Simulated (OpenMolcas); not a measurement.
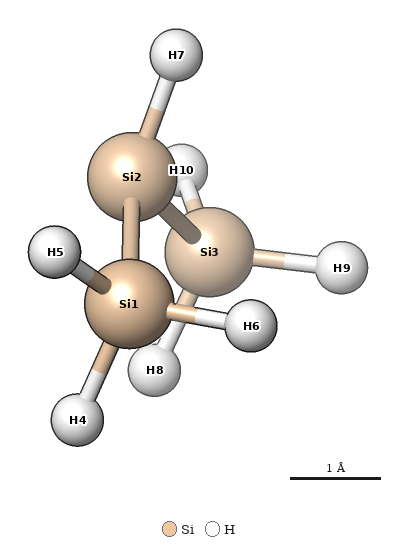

Fig. 1: The structure (ball-and-stick view, seen at an oblique angle; atoms are numbered from 1 in the order of the input). Bond lengths as drawn: H–Si 1.49 Å and Si–Si 2.32 Å.

# Excited-state calculation, with input and output: Si₃H₇ (part 1 of 4)

System: Si₃H₇, multiplicity 2.
Method: CASSCF/ANO-L-VDZP, PCM solvent methylenechloride (OpenMolcas 26.06).

The geometry comes from this level: PBE0-D4/def2-TZVP.

Input file:
```
* H7Si3 CASSCF
&GATEWAY
Coord=mol.xyz
Basis=ANO-L-VDZP
Group=NoSym
RICD
RF-Input
PCM-Model
Solvent=methylenechloride
End of RF-Input
&SEWARD
&RASSCF
FileOrb=$CurrDir/step2.RasOrb
Spin=2
Nactel=3 0 0
Inactive=23
Ras2=3
CIRoot=6 6 1
OrbListing=Nothing
OrbAppear=Compact
RFRoot=1
```

File mol.xyz:
```
10

Si    -1.326900     0.854900    -1.209200
Si     0.719400    -0.131600    -0.719600
Si     1.000400    -1.003300     1.416100
H     -2.411900    -0.065200    -0.777100
H     -1.443700     1.089800    -2.673000
H     -1.505500     2.157900    -0.508900
H      1.885800     0.672200    -1.184600
H     -0.178100    -1.849500     1.741300
H      1.115000     0.064100     2.449300
H      2.228500    -1.840300     1.468800
```

Run on 1 thread of AMD EPYC (Zen 3), 192 GiB of memory available, shared host.

Launch command:
```bash
export MOLCAS_MEM=1860
pymolcas step9.input > step9.log
```

What the program printed:
```
--- Start Module: gateway ---

                                              &GATEWAY

                       available to each process: 1.9 GB of memory, 1 thread

++    Symmetry information:
      ---------------------

                    Character Table for C1

                             E
                    a        1  x, y, xy, Rz, z, xz, Ry, yz, Rx, I
--

++    Basis set information:
      ----------------------

      Basis set label: SI.ANO-L...4S3P1D.

      Electronic valence basis set:
      ------------------
      Associated Effective Charge  14.000000 au
      Associated Actual Charge     14.000000 au
      Nuclear Model: Point charge

      Shell  nPrim  nBasis  Cartesian Spherical Contaminant
         s      17       4        X
         p      12       3        X
         d       5       1                 X

      Basis set label: H.ANO-L...2S1P.

      Electronic valence basis set:
      ------------------
      Associated Effective Charge   1.000000 au
      Associated Actual Charge      1.000000 au
      Nuclear Model: Point charge

      Shell  nPrim  nBasis  Cartesian Spherical Contaminant
         s       8       2        X
         p       4       1        X
--

++    Molecular structure info:
      -------------------------

                    ************************************************
                    **** Cartesian Coordinates / bohr, angstrom ****
                    ************************************************

     Center  Label                x              y              z                     x              y              z
        1      SI1             -2.507478       1.615527      -2.285057             -1.326900       0.854900      -1.209200
        2      SI2              1.359469      -0.248688      -1.359847              0.719400      -0.131600      -0.719600
        3      SI3              1.890482      -1.895962       2.676041              1.000400      -1.003300       1.416100
        4      H4              -4.557830      -0.123210      -1.468506             -2.411900      -0.065200      -0.777100
        5      H5              -2.728198       2.059424      -5.051238             -1.443700       1.089800      -2.673000
        6      H6              -2.844983       4.077840      -0.961682             -1.505500       2.157900      -0.508900
        7      H7               3.563646       1.270274      -2.238570              1.885800       0.672200      -1.184600
        8      H8              -0.336560      -3.495048       3.290580             -0.178100      -1.849500       1.741300
        9      H9               2.107045       0.121131       4.628506              1.115000       0.064100       2.449300
       10      H10              4.211255      -3.477663       2.775630              2.228500      -1.840300       1.468800

                    ***************************************
                    *    InterNuclear Distances / bohr    *
                    ***************************************

               1 SI1           2 SI2           3 SI3           4 H4            5 H5            6 H6
    1 SI1      0.000000
    2 SI2      4.391422        0.000000
    3 SI3      7.502339        4.391341        0.000000
    4 H4       2.809610        5.919627        7.867697        0.000000
    5 H5       2.810253        5.971831        9.833012        4.576834        0.000000
    6 H6       2.815709        6.046056        8.446536        4.565035        4.562030        0.000000
    7 H7       6.081110        2.817409        6.080948        8.276060        6.936941        7.112200
    8 H8       7.868837        5.919615        2.809707        7.199814       10.303301        9.040053
    9 H9       8.445377        6.046157        2.815615        9.036250       10.992452        8.451527
   10 H10      9.833234        5.971694        2.810281       10.303490       11.835336       10.992889

               7 H7            8 H8            9 H9           10 H10
    7 H7       0.000000
    8 H8       8.275953        0.000000
    9 H9       7.113293        4.564867        0.000000
   10 H10      6.935741        4.576909        4.562036        0.000000

                    *******************************************
                    *    InterNuclear Distances / angstrom    *
                    *******************************************

               1 SI1           2 SI2           3 SI3           4 H4            5 H5            6 H6
    1 SI1      0.000000
    2 SI2      2.323840        0.000000
    3 SI3      3.970067        2.323798        0.000000
    4 H4       1.486782        3.132532        4.163406        0.000000
    5 H5       1.487122        3.160157        5.203406        2.421956        0.000000
    6 H6       1.490009        3.199435        4.469714        2.415712        2.414122        0.000000
    7 H7       3.217985        1.490909        3.217899        4.379502        3.670871        3.763614
    8 H8       4.164009        3.132525        1.486833        3.809977        5.452272        4.783790
    9 H9       4.469101        3.199488        1.489959        4.781778        5.816955        4.472356
   10 H10      5.203523        3.160084        1.487137        5.452372        6.262990        5.817186

               7 H7            8 H8            9 H9           10 H10
    7 H7       0.000000
    8 H8       4.379446        0.000000
    9 H9       3.764193        2.415623        0.000000
   10 H10      3.670236        2.421996        2.414125        0.000000

                    **************************************
                    *    Valence Bond Angles / degree    *
                    **************************************
                          Atom centers                 Phi
                      4 H4       1 SI1      5 H5       109.06
                      4 H4       1 SI1      6 H6       108.49
                      5 H5       1 SI1      6 H6       108.37
                      8 H8       3 SI3      9 H9       108.48
                      8 H8       3 SI3     10 H10      109.06
                      9 H9       3 SI3     10 H10      108.37
--

            Nuclear Potential Energy            181.67287959 au

--- Stop Module: gateway /rc=_RC_ALL_IS_WELL_ ---

--- Start Module: seward ---

                                              &SEWARD

                       available to each process: 1.9 GB of memory, 1 thread

               SEWARD will generate:
                  Multipole Moment integrals up to order  2
                  Kinetic Energy integrals
                  Nuclear Attraction integrals (point charge)
                  One-Electron Hamiltonian integrals
                  Velocity integrals
                  Reaction Field integrals (PCM)
                  Orbital angular momentum around (  0.2218  -0.1579  -0.2871 )
                  Velocity quadrupole around (  0.2218  -0.1579  -0.2871 )
                  RI decomposed two-electron repulsion integrals stored Cholesky style
                   - acCD auxiliary basis
                   - CD Threshold:   1.00E-04

                   Integrals are discarded if absolute value <: 1.00E-14
                   Integral cutoff threshold is set to       <: 1.00E-16

            Nuclear Potential Energy            181.67287959 au

      Basis set specifications :
      Symmetry species         a
      Basis functions           89

--- Stop Module: seward /rc=_RC_ALL_IS_WELL_ ---
--- Module seward spent 2 seconds ---

--- Start Module: rasscf ---

                                              &RASSCF

                       available to each process: 1.9 GB of memory, 1 thread

      Header of the ONEINT file:
      --------------------------

      OrdInt status: non-squared

      Cartesian coordinates in angstrom:
      -----------------------------------------------------
      No.  Label        X            Y            Z
      -----------------------------------------------------
       1   SI1       -1.32690000   0.85490000  -1.20920000
       2   SI2        0.71940000  -0.13160000  -0.71960000
       3   SI3        1.00040000  -1.00330000   1.41610000
       4   H4        -2.41190000  -0.06520000  -0.77710000
       5   H5        -1.44370000   1.08980000  -2.67300000
       6   H6        -1.50550000   2.15790000  -0.50890000
       7   H7         1.88580000   0.67220000  -1.18460000
       8   H8        -0.17810000  -1.84950000   1.74130000
       9   H9         1.11500000   0.06410000   2.44930000
      10   H10        2.22850000  -1.84030000   1.46880000
      -----------------------------------------------------
      Nuclear repulsion energy =  181.67287959

++    Wave function specifications:
      -----------------------------

      Number of closed shell electrons          46
      Number of electrons in active shells       3
      Max number of holes in RAS1 space          0
      Max nr of electrons in RAS3 space          0
      Number of inactive orbitals               23
      Number of active orbitals                  3
      Number of secondary orbitals              63
      Spin quantum number                      0.5
      State symmetry                             1
--

++    Orbital specifications:
      -----------------------

      Symmetry species                           1
                                                 a
      Frozen orbitals                            0
      Inactive orbitals                         23
      Active orbitals                            3
      RAS1 orbitals                              0
      RAS2 orbitals                              3
      RAS3 orbitals                              0
      Secondary orbitals                        63
      Deleted orbitals                           0
      Number of basis functions                 89
--

++    CI expansion specifications:
      ----------------------------

      Number of CSFs                             8
      Number of determinants                     9
      Number of root(s) required                 6
      Root chosen for geometry opt.              6
      CI roots used                              1     2     3     4     5     6
      weights                                0.167 0.167 0.167 0.167 0.167 0.167
      highest root included in the CI            6
      max. size of the explicit Hamiltonian      8
--

++    Optimization specifications:
      ----------------------------

      RASSCF algorithm: LK RI/DF
      Maximum number of macro iterations       200
      Maximum number of SX iterations          100
      Threshold for RASSCF energy            1.000E-08
      Threshold for max MO rotation          1.000E-01
      Threshold for max BLB element          1.000E-04
      Level shift parameter                  5.000E-01
      Make Quasi-Newton update

      Polarizable Continuum Model (PCM) activated
      Solvent: methylenechloride
      Version: Dielectric
      Average area for surface element on the cavity boundary: 0.4000 angstrom^2
      Minimum radius for added spheres: 0.2000 angstrom
      Calculation type: equilibrium

      Reaction field from state:            1
--

      The MO-coefficients are taken from the file:
      step2.RasOrb
      Title: RASSCF average (pseudo-natural) orbitals

      Total molecular charge    0.00

      ************************************************************************************************************************
      *                                            Wave function control section                                             *
      ************************************************************************************************************************

                                         RASSCF iterations: Energy and convergence statistics
                                         ----------------------------------------------------

          iter iter root      energy       change     param      element    value   shift minimum  type update hh:mm:ss
 Nr of preliminary CI iterations:   1
        1   1   22    0  -870.96566354    0.00E+00  -2.07E-02   18  70 1  9.40E-02*  0.37   0.00    SX    NO    0:00:01
        2   1    6    0  -871.01672327   -5.11E-02*  2.12E-02   18  70 1  4.00E-02*  0.37   0.00    SX    NO    0:00:01
        3   1    7    0  -871.03048148   -1.38E-02*  2.07E-02   23  31 1  2.08E-02*  0.37   0.00    SX    NO    0:00:01
        4   1    7    0  -871.03542029   -4.94E-03*  1.93E-02   23  31 1  1.50E-02*  0.37   0.00    SX    NO    0:00:01
        5   1    7    0  -871.03761669   -2.20E-03*  2.62E-02   23  31 1  1.08E-02*  0.37   2.50    LS   YES    0:00:01
        6   1    6    0  -871.03934692   -1.73E-03*  1.85E-02   26  29 1 -5.58E-03*  0.37   1.76    LS   YES    0:00:01
        7   1    6    0  -871.03970238   -3.55E-04*  1.68E-02   18  70 1 -5.42E-03*  0.37   1.00    QN   YES    0:00:01
        8   1    6    0  -871.04012381   -4.21E-04*  2.36E-02   26  29 1 -4.38E-03*  0.37   2.50    LS   YES    0:00:01
        9   1    6    0  -871.04049927   -3.75E-04*  3.22E-02   26  29 1 -3.54E-03*  0.37   2.50    LS   YES    0:00:01
       10   1    6    0  -871.04060418   -1.05E-04*  9.52E-03   18  70 1  4.66E-03*  0.37   0.69    QN   YES    0:00:01
       11   1    6    0  -871.04077315   -1.69E-04*  1.37E-02   23  31 1 -2.61E-03*  0.37   2.50    LS   YES    0:00:01
       12   1    6    0  -871.04088615   -1.13E-04*  1.95E-02   23  24 1  1.64E-03*  0.37   2.50    LS   YES    0:00:01
       13   1    6    0  -871.04077525    1.11E-04*  3.33E-03   18  70 1 -5.06E-03*  0.37   0.18    QN   YES    0:00:01
       14   1    6    0  -871.04089009   -1.15E-04*  3.56E-03   18  70 1 -2.37E-03*  0.37   2.09    LS   YES    0:00:01
       15   1    5    0  -871.04092431   -3.42E-05*  6.35E-03   23  24 1  1.81E-03*  0.37   0.86    QN   YES    0:00:01
       16   1    5    0  -871.04094997   -2.57E-05*  9.24E-03   23  24 1  1.90E-03*  0.37   2.50    LS   YES    0:00:01
       17   1    5    0  -871.04096766   -1.77E-05*  1.33E-02   23  24 1  2.03E-03*  0.37   2.50    LS   YES    0:00:01
       18   1    6    0  -871.04095246    1.52E-05*  1.25E-02   23  24 1  2.21E-03*  0.37   0.20    QN   YES    0:00:01
       19   1    6    0  -871.04098397   -3.15E-05*  1.78E-02   23  24 1  2.38E-03*  0.37   2.50    LS   YES    0:00:01
       20   1    6    0  -871.04101535   -3.14E-05*  2.50E-02   23  24 1  2.62E-03*  0.37   2.50    LS   YES    0:00:01
       21   1    6    0  -871.04102886   -1.35E-05*  9.22E-02   23  24 1  2.94E-03*  0.37   0.32    QN   YES    0:00:01
       22   1    6    0  -871.04113125   -1.02E-04*  2.41E-01*  23  24 1  3.93E-03*  0.37   0.40    QN   YES    0:00:01
       23   1    6    0  -871.04070303    4.28E-04*  1.03E-01*  25  44 1 -7.23E-03*  0.37   0.20    LS   YES    0:00:01
       24   1    6    0  -871.04112898   -4.26E-04*  9.41E-02   25  44 1 -5.19E-03*  0.37   0.92    QN   YES    0:00:01
       25   1    6    0  -871.04131336   -1.84E-04*  2.22E-01*  25  44 1 -5.34E-03*  0.37   0.43    QN   YES    0:00:01
       26   1    6    0  -871.04109430    2.19E-04*  4.43E-02   23  25 1  6.85E-03*  0.37   0.25    QN   YES    0:00:01
       27   1    6    0  -871.04171490   -6.21E-04*  5.67E-02   23  25 1  6.28E-03*  0.37   2.50    LS   YES    0:00:01
       28   1    6    0  -871.04200068   -2.86E-04*  6.97E-02   23  29 1 -6.15E-03*  0.37   2.50    LS   YES    0:00:01
       29   1    6    0  -871.04156815    4.33E-04*  3.27E-02   23  48 1  8.37E-03*  0.37   0.15    QN   YES    0:00:01
       30   1    6    0  -871.04256697   -9.99E-04* -4.62E-02   23  48 1  5.80E-03*  0.37   1.21    QN   YES    0:00:01
       31   1    5    0  -871.04309810   -5.31E-04* -5.72E-02   23  60 1 -2.56E-03*  0.37   2.50    LS   YES    0:00:01
       32   1    6    0  -871.04180755    1.29E-03* -3.44E-02   23  48 1 -9.04E-03*  0.37   0.04    LS   YES    0:00:01
       33   1    5    0  -871.04283665   -1.03E-03*  3.39E-02   23  60 1 -4.44E-03*  0.37   1.17    QN   YES    0:00:01
       34   1    5    0  -871.04330347   -4.67E-04*  1.71E-02   23  60 1 -2.11E-03*  0.37   1.09    QN   YES    0:00:01
       35   1    5    0  -871.04330228    1.19E-06*  1.70E-02   26  31 1 -1.72E-03*  0.37   0.26    QN   YES    0:00:01
       36   1    5    0  -871.04325159    5.07E-05*  9.70E-03   26  31 1 -1.57E-03*  0.37   0.16    LS   YES    0:00:01
       37   1    5    0  -871.04330982   -5.82E-05* -3.46E-02   26  31 1 -1.66E-03*  0.37   0.90    QN   YES    0:00:01
       38   1    5    0  -871.04305754    2.52E-04* -2.05E-02   23  60 1  1.23E-03*  0.37   0.10    LS   YES    0:00:01
       39   1    5    0  -871.04324660   -1.89E-04* -2.91E-02   26  31 1 -1.45E-03*  0.37   0.94    QN   YES    0:00:01
       40   1    5    0  -871.04300079    2.46E-04* -1.76E-02   26  27 1 -9.90E-04*  0.37   0.08    LS   YES    0:00:01
       41   1    5    0  -871.04317972   -1.79E-04* -2.55E-02   26  31 1 -1.19E-03*  0.37   0.95    QN   YES    0:00:01
       42   1    5    0  -871.04294779    2.32E-04* -1.56E-02   26  27 1 -9.08E-04*  0.37   0.07    LS   YES    0:00:01
       43   1    5    0  -871.04311482   -1.67E-04* -2.19E-02   26  27 1 -1.01E-03*  0.37   0.95    QN   YES    0:00:01
       44   1    5    0  -871.04291652    1.98E-04* -1.35E-02   23  28 1  8.48E-04*  0.37   0.07    LS   YES    0:00:01
       45   1    5    0  -871.04306057   -1.44E-04* -2.29E-02   26  27 1 -9.43E-04*  0.37   0.96    QN   YES    0:00:01
       46   1    5    0  -871.04289984    1.61E-04* -1.42E-02   26  35 1 -7.92E-04*  0.37   0.07    LS   YES    0:00:01
       47   1    5    0  -871.04301821   -1.18E-04* -2.36E-02   26  27 1 -8.67E-04*  0.37   0.96    QN   YES    0:00:01
       48   1    5    0  -871.04290034    1.18E-04* -1.46E-02   26  35 1 -7.84E-04*  0.37   0.07    LS   YES    0:00:01
       49   1    5    0  -871.04298968   -8.93E-05* -2.40E-02   26  27 1 -7.88E-04*  0.37   0.95    QN   YES    0:00:01
       50   1    5    0  -871.04291571    7.40E-05* -1.46E-02   26  35 1 -7.37E-04*  0.37   0.09    LS   YES    0:00:01
       51   1    5    0  -871.04297531   -5.96E-05* -2.40E-02   26  27 1 -7.09E-04*  0.37   0.94    QN   YES    0:00:01
       52   1    5    0  -871.04294408    3.12E-05* -1.39E-02   26  35 1 -6.59E-04*  0.37   0.14    LS   YES    0:00:01
       53   1    5    0  -871.04297519   -3.11E-05* -2.34E-02   26  35 1 -6.76E-04*  0.37   0.92    QN   YES    0:00:01
       54   1    5    0  -871.04298296   -7.78E-06* -1.09E-02   26  35 1 -5.56E-04*  0.37   0.46    QN   YES    0:00:01
       55   1    5    0  -871.04303980   -5.68E-05* -1.83E-02   26  31 1  5.61E-04*  0.37   1.03    QN   YES    0:00:01
       56   1    5    0  -871.04317434   -1.35E-04* -1.23E-02   26  31 1  5.03E-04*  0.37   1.02    QN   YES    0:00:01
       57   1    5    0  -871.04326587   -9.15E-05* -1.07E-02   23  28 1 -4.86E-04*  0.37   1.02    QN   YES    0:00:01
       58   1    5    0  -871.04333657   -7.07E-05* -8.16E-03   25  29 1 -4.35E-04*  0.37   1.02    QN   YES    0:00:01
```

Cost: the OpenMolcas run behind this (10 atoms in its input) took 3.7 min (wall time) on one thread of AMD EPYC 7R43 (Zen 3). The machine was shared with other jobs.
